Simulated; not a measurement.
**Molecular dynamics, with input and output: GeH$_{3}$F (part 1 of 3)**

GeH$_{3}$F, computed with RKS B3LYP-D4/def2-SVP.

It belongs to a series of runs on one base structure; here: dynamics from the last frame of an earlier run. Figures and captions count atoms from 1; the log counts them from 0 in places.

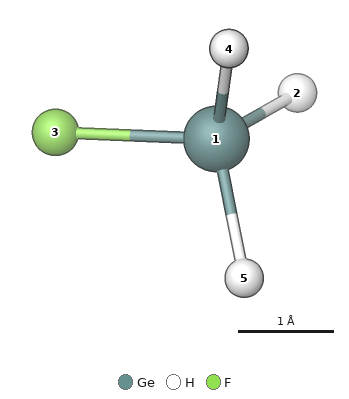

**Figure 1.** The input geometry (ball-and-stick view, seen at a tilt; atoms are numbered from 1 in the order of the input). Sticks mark near contacts. Bond lengths as drawn: F–Ge 1.76 Å and Ge–H 1.52 to 1.54 Å.

**The input**
```yaml
crystal:
  periodic: [false, false, false]
  atoms:
    - { symbol: Ge, position_ang: [-0.058391, 1.2e-05, 0.020294] }
    - { symbol: H, position_ang: [-0.032256, -0.008416, 1.555777] }
    - { symbol: F, position_ang: [1.599885, 0.000382, -0.56664] }
    - { symbol: H, position_ang: [-0.670842, 1.294201, -0.497425] }
    - { symbol: H, position_ang: [-0.672758, -1.293826, -0.484073] }
basis:
  gaussian: { orbitals: def2-SVP }
hamiltonian:
  xc: b3lyp
  dispersion: d4
md:
  timestep: 0.5
  n_steps: 150
  ensemble: nvt_nose_hoover
  temperature: 300.0
  initial_velocities: maxwell_boltzmann
  seed: 923471
  nose_hoover: { tau: 300.0, chain_length: 5 }
  temperature_schedule:
    - { n_steps: 37, end_temperature: 300.0 }
    - { n_steps: 113, end_temperature: 75.0 }
```

Run on 1 thread of Arm Neoverse V1, 24 GiB of memory available, shared host.

Launch command:
```bash
dft run input.yaml --threads 1 --pin off --max-ram 2048MiB --backend cpu --events-out ev --progress --plain --runs-dir out
```

**The program's output**
```
Engine: dft, aarch64-unknown-linux-gnu
Functional definition: B3LYP
  parameter a0 = 0.2
  parameter ax = 0.72
  parameter ac = 0.81
  exchange = (1 - a0 - ax)*slater_x + ax*b88_x + a0*exact_x
  correlation = (1 - ac)*vwn_rpa_c + ac*lyp_c
646 factors; integrals over basis functions are off by at most 3.5e-4 eV
mean field evaluation 1: about -59274.6803 eV, gradient 3.6e1 eV
mean field evaluation 2: about -59270.1491 eV, gradient 6.6e1 eV
mean field evaluation 4: about -59276.5098 eV, gradient 1.8e0 eV
mean field evaluation 8: about -59276.5164 eV, gradient 2.1e-2 eV
mean field -59276.51640838 eV, -2178.3717989422 hartree, gradient 1.6e-5 eV, S^2 0.000000; 0 other end points of the search recorded, 0 dependent functions left out
the calculation of the forces begins
reference -59276.51660482 eV, -2178.3718061609 hartree; 22, 22 occupied and 39, 39 virtual orbitals, 646 factors
md step     0: t =     0.00 fs  T =   300.0 K (target 300.0 K)  F+E_penalty+E_count = -59276.59579108 eV  E_kin = 0.116334 eV  conserved = -59276.47945708 eV  (23 SCF iters)
these checks for a lower state are left out or cut short: starts, cluster_reference, orbital_swaps, neighbouring_geometries, increment
646 factors; integrals over basis functions are off by at most 3.6e-4 eV
mean field evaluation 16: about -59276.5092 eV, gradient 8.7e-4 eV
mean field -59276.51268915 eV, -2178.3716622630 hartree, gradient 7.1e-5 eV, S^2 0.000000; 0 other end points of the search recorded, 0 dependent functions left out
the calculation of the forces begins
reference -59276.51288580 eV, -2178.3716694896 hartree; 22, 22 occupied and 39, 39 virtual orbitals, 646 factors
md step     1: t =     0.50 fs  T =   290.5 K (target 300.0 K)  F+E_penalty+E_count = -59276.59205182 eV  E_kin = 0.112639 eV  conserved = -59276.47941262 eV  (23 SCF iters)
[... from here on the SCF iterations and repeated set-up lines of each step are left out, up to the last step ...]
md step     2: t =     1.00 fs  T =   266.5 K (target 300.0 K)  F+E_penalty+E_count = -59276.58267639 eV  E_kin = 0.103360 eV  conserved = -59276.47931650 eV  (23 SCF iters)
md step     3: t =     1.50 fs  T =   231.8 K (target 300.0 K)  F+E_penalty+E_count = -59276.56907800 eV  E_kin = 0.089888 eV  conserved = -59276.47919041 eV  (23 SCF iters)
md step     4: t =     2.00 fs  T =   191.1 K (target 300.0 K)  F+E_penalty+E_count = -59276.55316297 eV  E_kin = 0.074105 eV  conserved = -59276.47905776 eV  (24 SCF iters)
md step     5: t =     2.50 fs  T =   149.7 K (target 300.0 K)  F+E_penalty+E_count = -59276.53697557 eV  E_kin = 0.058039 eV  conserved = -59276.47893702 eV  (24 SCF iters)
md step     6: t =     3.00 fs  T =   112.3 K (target 300.0 K)  F+E_penalty+E_count = -59276.52239838 eV  E_kin = 0.043557 eV  conserved = -59276.47884249 eV  (21 SCF iters)
md step     7: t =     3.50 fs  T =    82.9 K (target 300.0 K)  F+E_penalty+E_count = -59276.51093244 eV  E_kin = 0.032155 eV  conserved = -59276.47877922 eV  (21 SCF iters)
md step     8: t =     4.00 fs  T =    64.0 K (target 300.0 K)  F+E_penalty+E_count = -59276.50358359 eV  E_kin = 0.024835 eV  conserved = -59276.47874986 eV  (21 SCF iters)
md step     9: t =     4.50 fs  T =    56.9 K (target 300.0 K)  F+E_penalty+E_count = -59276.50082162 eV  E_kin = 0.022071 eV  conserved = -59276.47875261 eV  (20 SCF iters)
md step    10: t =     5.00 fs  T =    61.4 K (target 300.0 K)  F+E_penalty+E_count = -59276.50260207 eV  E_kin = 0.023821 eV  conserved = -59276.47878412 eV  (21 SCF iters)
md step    11: t =     5.50 fs  T =    76.3 K (target 300.0 K)  F+E_penalty+E_count = -59276.50841798 eV  E_kin = 0.029581 eV  conserved = -59276.47884027 eV  (21 SCF iters)
md step    12: t =     6.00 fs  T =    99.2 K (target 300.0 K)  F+E_penalty+E_count = -59276.51736671 eV  E_kin = 0.038455 eV  conserved = -59276.47891670 eV  (22 SCF iters)
md step    13: t =     6.50 fs  T =   126.9 K (target 300.0 K)  F+E_penalty+E_count = -59276.52822436 eV  E_kin = 0.049223 eV  conserved = -59276.47900726 eV  (23 SCF iters)
md step    14: t =     7.00 fs  T =   155.9 K (target 300.0 K)  F+E_penalty+E_count = -59276.53954140 eV  E_kin = 0.060443 eV  conserved = -59276.47910688 eV  (24 SCF iters)
md step    15: t =     7.50 fs  T =   182.0 K (target 300.0 K)  F+E_penalty+E_count = -59276.54975822 eV  E_kin = 0.070564 eV  conserved = -59276.47920496 eV  (24 SCF iters)
md step    16: t =     8.00 fs  T =   201.4 K (target 300.0 K)  F+E_penalty+E_count = -59276.55737142 eV  E_kin = 0.078098 eV  conserved = -59276.47928795 eV  (23 SCF iters)
md step    17: t =     8.50 fs  T =   211.0 K (target 300.0 K)  F+E_penalty+E_count = -59276.56114360 eV  E_kin = 0.081821 eV  conserved = -59276.47934082 eV  (23 SCF iters)
md step    18: t =     9.00 fs  T =   208.9 K (target 300.0 K)  F+E_penalty+E_count = -59276.56034137 eV  E_kin = 0.081014 eV  conserved = -59276.47934857 eV  (23 SCF iters)
md step    19: t =     9.50 fs  T =   195.2 K (target 300.0 K)  F+E_penalty+E_count = -59276.55496274 eV  E_kin = 0.075688 eV  conserved = -59276.47930045 eV  (24 SCF iters)
md step    20: t =    10.00 fs  T =   172.1 K (target 300.0 K)  F+E_penalty+E_count = -59276.54588748 eV  E_kin = 0.066720 eV  conserved = -59276.47919616 eV  (24 SCF iters)
md step    21: t =    10.50 fs  T =   144.0 K (target 300.0 K)  F+E_penalty+E_count = -59276.53486751 eV  E_kin = 0.055851 eV  conserved = -59276.47904835 eV  (24 SCF iters)
md step    22: t =    11.00 fs  T =   117.2 K (target 300.0 K)  F+E_penalty+E_count = -59276.52430188 eV  E_kin = 0.045451 eV  conserved = -59276.47888601 eV  (23 SCF iters)
md step    23: t =    11.50 fs  T =    98.2 K (target 300.0 K)  F+E_penalty+E_count = -59276.51678113 eV  E_kin = 0.038071 eV  conserved = -59276.47874777 eV  (21 SCF iters)
md step    24: t =    12.00 fs  T =    92.5 K (target 300.0 K)  F+E_penalty+E_count = -59276.51448783 eV  E_kin = 0.035856 eV  conserved = -59276.47867173 eV  (21 SCF iters)
md step    25: t =    12.50 fs  T =   103.1 K (target 300.0 K)  F+E_penalty+E_count = -59276.51861437 eV  E_kin = 0.039974 eV  conserved = -59276.47868269 eV  (21 SCF iters)
md step    26: t =    13.00 fs  T =   129.6 K (target 300.0 K)  F+E_penalty+E_count = -59276.52899111 eV  E_kin = 0.050256 eV  conserved = -59276.47878103 eV  (21 SCF iters)
md step    27: t =    13.50 fs  T =   168.1 K (target 300.0 K)  F+E_penalty+E_count = -59276.54407252 eV  E_kin = 0.065178 eV  conserved = -59276.47894427 eV  (23 SCF iters)
md step    28: t =    14.00 fs  T =   212.0 K (target 300.0 K)  F+E_penalty+E_count = -59276.56128989 eV  E_kin = 0.082213 eV  conserved = -59276.47913232 eV  (23 SCF iters)
md step    29: t =    14.50 fs  T =   253.8 K (target 300.0 K)  F+E_penalty+E_count = -59276.57766353 eV  E_kin = 0.098424 eV  conserved = -59276.47930184 eV  (23 SCF iters)
md step    30: t =    15.00 fs  T =   286.6 K (target 300.0 K)  F+E_penalty+E_count = -59276.59047226 eV  E_kin = 0.111124 eV  conserved = -59276.47941852 eV  (23 SCF iters)
md step    31: t =    15.50 fs  T =   305.3 K (target 300.0 K)  F+E_penalty+E_count = -59276.59779158 eV  E_kin = 0.118407 eV  conserved = -59276.47946478 eV  (24 SCF iters)
md step    32: t =    16.00 fs  T =   308.0 K (target 300.0 K)  F+E_penalty+E_count = -59276.59878207 eV  E_kin = 0.119431 eV  conserved = -59276.47944060 eV  (23 SCF iters)
md step    33: t =    16.50 fs  T =   295.1 K (target 300.0 K)  F+E_penalty+E_count = -59276.59370709 eV  E_kin = 0.114446 eV  conserved = -59276.47935972 eV  (23 SCF iters)
md step    34: t =    17.00 fs  T =   269.7 K (target 300.0 K)  F+E_penalty+E_count = -59276.58373362 eV  E_kin = 0.104597 eV  conserved = -59276.47924321 eV  (24 SCF iters)
md step    35: t =    17.50 fs  T =   236.2 K (target 300.0 K)  F+E_penalty+E_count = -59276.57060986 eV  E_kin = 0.091610 eV  conserved = -59276.47911471 eV  (23 SCF iters)
md step    36: t =    18.00 fs  T =   199.7 K (target 300.0 K)  F+E_penalty+E_count = -59276.55630818 eV  E_kin = 0.077436 eV  conserved = -59276.47899340 eV  (23 SCF iters)
md step    37: t =    18.50 fs  T =   164.9 K (target 300.0 K)  F+E_penalty+E_count = -59276.54271407 eV  E_kin = 0.063948 eV  conserved = -59276.47889369 eV  (23 SCF iters)
md step    38: t =    19.00 fs  T =   135.9 K (target 299.0 K)  F+E_penalty+E_count = -59276.53139560 eV  E_kin = 0.052703 eV  conserved = -59276.47882454 eV  (21 SCF iters)
md step    39: t =    19.50 fs  T =   115.6 K (target 297.0 K)  F+E_penalty+E_count = -59276.52346401 eV  E_kin = 0.044814 eV  conserved = -59276.47878669 eV  (21 SCF iters)
md step    40: t =    20.00 fs  T =   105.4 K (target 295.0 K)  F+E_penalty+E_count = -59276.51952588 eV  E_kin = 0.040886 eV  conserved = -59276.47878048 eV  (21 SCF iters)
md step    41: t =    20.50 fs  T =   105.8 K (target 293.0 K)  F+E_penalty+E_count = -59276.51968349 eV  E_kin = 0.041025 eV  conserved = -59276.47880319 eV  (21 SCF iters)
md step    42: t =    21.00 fs  T =   115.7 K (target 291.0 K)  F+E_penalty+E_count = -59276.52357435 eV  E_kin = 0.044872 eV  conserved = -59276.47885146 eV  (23 SCF iters)
md step    43: t =    21.50 fs  T =   133.2 K (target 289.0 K)  F+E_penalty+E_count = -59276.53042456 eV  E_kin = 0.051658 eV  conserved = -59276.47892019 eV  (22 SCF iters)
md step    44: t =    22.00 fs  T =   155.4 K (target 287.1 K)  F+E_penalty+E_count = -59276.53912035 eV  E_kin = 0.060273 eV  conserved = -59276.47900714 eV  (23 SCF iters)
md step    45: t =    22.50 fs  T =   178.8 K (target 285.1 K)  F+E_penalty+E_count = -59276.54828568 eV  E_kin = 0.069348 eV  conserved = -59276.47910454 eV  (24 SCF iters)
md step    46: t =    23.00 fs  T =   199.5 K (target 283.1 K)  F+E_penalty+E_count = -59276.55640329 eV  E_kin = 0.077376 eV  conserved = -59276.47920222 eV  (23 SCF iters)
md step    47: t =    23.50 fs  T =   213.7 K (target 281.1 K)  F+E_penalty+E_count = -59276.56197735 eV  E_kin = 0.082874 eV  conserved = -59276.47928680 eV  (24 SCF iters)
md step    48: t =    24.00 fs  T =   218.2 K (target 279.1 K)  F+E_penalty+E_count = -59276.56374699 eV  E_kin = 0.084597 eV  conserved = -59276.47934263 eV  (24 SCF iters)
md step    49: t =    24.50 fs  T =   210.9 K (target 277.1 K)  F+E_penalty+E_count = -59276.56093439 eV  E_kin = 0.081783 eV  conserved = -59276.47935365 eV  (23 SCF iters)
md step    50: t =    25.00 fs  T =   191.8 K (target 275.1 K)  F+E_penalty+E_count = -59276.55348832 eV  E_kin = 0.074392 eV  conserved = -59276.47930798 eV  (23 SCF iters)
md step    51: t =    25.50 fs  T =   163.2 K (target 273.1 K)  F+E_penalty+E_count = -59276.54225348 eV  E_kin = 0.063269 eV  conserved = -59276.47920350 eV  (24 SCF iters)
md step    52: t =    26.00 fs  T =   129.3 K (target 271.1 K)  F+E_penalty+E_count = -59276.52898269 eV  E_kin = 0.050156 eV  conserved = -59276.47905293 eV  (23 SCF iters)
md step    53: t =    26.50 fs  T =    96.6 K (target 269.1 K)  F+E_penalty+E_count = -59276.51612185 eV  E_kin = 0.037469 eV  conserved = -59276.47888472 eV  (23 SCF iters)
md step    54: t =    27.00 fs  T =    71.8 K (target 267.1 K)  F+E_penalty+E_count = -59276.50635651 eV  E_kin = 0.027853 eV  conserved = -59276.47873854 eV  (21 SCF iters)
md step    55: t =    27.50 fs  T =    60.8 K (target 265.2 K)  F+E_penalty+E_count = -59276.50199775 eV  E_kin = 0.023582 eV  conserved = -59276.47865461 eV  (20 SCF iters)
md step    56: t =    28.00 fs  T =    66.9 K (target 263.2 K)  F+E_penalty+E_count = -59276.50437268 eV  E_kin = 0.025957 eV  conserved = -59276.47865786 eV  (20 SCF iters)
md step    57: t =    28.50 fs  T =    90.1 K (target 261.2 K)  F+E_penalty+E_count = -59276.51343150 eV  E_kin = 0.034927 eV  conserved = -59276.47875079 eV  (21 SCF iters)
md step    58: t =    29.00 fs  T =   126.5 K (target 259.2 K)  F+E_penalty+E_count = -59276.52771320 eV  E_kin = 0.049054 eV  conserved = -59276.47891134 eV  (24 SCF iters)
md step    59: t =    29.50 fs  T =   169.8 K (target 257.2 K)  F+E_penalty+E_count = -59276.54469466 eV  E_kin = 0.065857 eV  conserved = -59276.47909869 eV  (23 SCF iters)
md step    60: t =    30.00 fs  T =   212.5 K (target 255.2 K)  F+E_penalty+E_count = -59276.56141041 eV  E_kin = 0.082413 eV  conserved = -59276.47926879 eV  (23 SCF iters)
md step    61: t =    30.50 fs  T =   247.6 K (target 253.2 K)  F+E_penalty+E_count = -59276.57513289 eV  E_kin = 0.096031 eV  conserved = -59276.47938669 eV  (23 SCF iters)
md step    62: t =    31.00 fs  T =   270.2 K (target 251.2 K)  F+E_penalty+E_count = -59276.58391930 eV  E_kin = 0.104784 eV  conserved = -59276.47943470 eV  (23 SCF iters)
md step    63: t =    31.50 fs  T =   278.0 K (target 249.2 K)  F+E_penalty+E_count = -59276.58690191 eV  E_kin = 0.107804 eV  conserved = -59276.47941324 eV  (23 SCF iters)
md step    64: t =    32.00 fs  T =   271.5 K (target 247.2 K)  F+E_penalty+E_count = -59276.58429987 eV  E_kin = 0.105295 eV  conserved = -59276.47933585 eV  (23 SCF iters)
md step    65: t =    32.50 fs  T =   253.6 K (target 245.2 K)  F+E_penalty+E_count = -59276.57721452 eV  E_kin = 0.098334 eV  conserved = -59276.47922589 eV  (24 SCF iters)
md step    66: t =    33.00 fs  T =   228.3 K (target 243.3 K)  F+E_penalty+E_count = -59276.56729327 eV  E_kin = 0.088547 eV  conserved = -59276.47910572 eV  (23 SCF iters)
md step    67: t =    33.50 fs  T =   200.5 K (target 241.3 K)  F+E_penalty+E_count = -59276.55637517 eV  E_kin = 0.077752 eV  conserved = -59276.47899457 eV  (24 SCF iters)
md step    68: t =    34.00 fs  T =   174.5 K (target 239.3 K)  F+E_penalty+E_count = -59276.54618348 eV  E_kin = 0.067659 eV  conserved = -59276.47890589 eV  (24 SCF iters)
md step    69: t =    34.50 fs  T =   153.8 K (target 237.3 K)  F+E_penalty+E_count = -59276.53811047 eV  E_kin = 0.059654 eV  conserved = -59276.47884731 eV  (21 SCF iters)
md step    70: t =    35.00 fs  T =   141.0 K (target 235.3 K)  F+E_penalty+E_count = -59276.53309841 eV  E_kin = 0.054680 eV  conserved = -59276.47881834 eV  (21 SCF iters)
md step    71: t =    35.50 fs  T =   137.2 K (target 233.3 K)  F+E_penalty+E_count = -59276.53161265 eV  E_kin = 0.053203 eV  conserved = -59276.47881799 eV  (21 SCF iters)
md step    72: t =    36.00 fs  T =   142.4 K (target 231.3 K)  F+E_penalty+E_count = -59276.53365981 eV  E_kin = 0.055233 eV  conserved = -59276.47884313 eV  (21 SCF iters)
md step    73: t =    36.50 fs  T =   155.7 K (target 229.3 K)  F+E_penalty+E_count = -59276.53883650 eV  E_kin = 0.060371 eV  conserved = -59276.47889056 eV  (21 SCF iters)
md step    74: t =    37.00 fs  T =   175.0 K (target 227.3 K)  F+E_penalty+E_count = -59276.54638381 eV  E_kin = 0.067863 eV  conserved = -59276.47895637 eV  (23 SCF iters)
md step    75: t =    37.50 fs  T =   197.7 K (target 225.3 K)  F+E_penalty+E_count = -59276.55524671 eV  E_kin = 0.076658 eV  conserved = -59276.47903591 eV  (23 SCF iters)
md step    76: t =    38.00 fs  T =   220.4 K (target 223.3 K)  F+E_penalty+E_count = -59276.56414807 eV  E_kin = 0.085483 eV  conserved = -59276.47912555 eV  (23 SCF iters)
md step    77: t =    38.50 fs  T =   239.7 K (target 221.3 K)  F+E_penalty+E_count = -59276.57168174 eV  E_kin = 0.092940 eV  conserved = -59276.47921605 eV  (23 SCF iters)
md step    78: t =    39.00 fs  T =   251.8 K (target 219.4 K)  F+E_penalty+E_count = -59276.57645708 eV  E_kin = 0.097652 eV  conserved = -59276.47929505 eV  (24 SCF iters)
md step    79: t =    39.50 fs  T =   253.9 K (target 217.4 K)  F+E_penalty+E_count = -59276.57729046 eV  E_kin = 0.098448 eV  conserved = -59276.47934842 eV  (23 SCF iters)
md step    80: t =    40.00 fs  T =   243.9 K (target 215.4 K)  F+E_penalty+E_count = -59276.57343115 eV  E_kin = 0.094591 eV  conserved = -59276.47936071 eV  (24 SCF iters)
md step    81: t =    40.50 fs  T =   221.8 K (target 213.4 K)  F+E_penalty+E_count = -59276.56479140 eV  E_kin = 0.086006 eV  conserved = -59276.47932106 eV  (24 SCF iters)
md step    82: t =    41.00 fs  T =   189.4 K (target 211.4 K)  F+E_penalty+E_count = -59276.55211145 eV  E_kin = 0.073433 eV  conserved = -59276.47922607 eV  (23 SCF iters)
md step    83: t =    41.50 fs  T =   150.8 K (target 209.4 K)  F+E_penalty+E_count = -59276.53699096 eV  E_kin = 0.058463 eV  conserved = -59276.47908579 eV  (24 SCF iters)
md step    84: t =    42.00 fs  T =   111.8 K (target 207.4 K)  F+E_penalty+E_count = -59276.52171585 eV  E_kin = 0.043358 eV  conserved = -59276.47892466 eV  (24 SCF iters)
md step    85: t =    42.50 fs  T =    79.1 K (target 205.4 K)  F+E_penalty+E_count = -59276.50886507 eV  E_kin = 0.030659 eV  conserved = -59276.47877838 eV  (22 SCF iters)
md step    86: t =    43.00 fs  T =    58.4 K (target 203.4 K)  F+E_penalty+E_count = -59276.50075592 eV  E_kin = 0.022648 eV  conserved = -59276.47868428 eV  (21 SCF iters)
```

Run time: the B3LYP-D4/def2-SVP dynamics run behind this (5 atoms in its input) took 3.7 min of wall time on one thread of Arm Neoverse V1. The machine was shared, so the time is rough. The program was a development build.
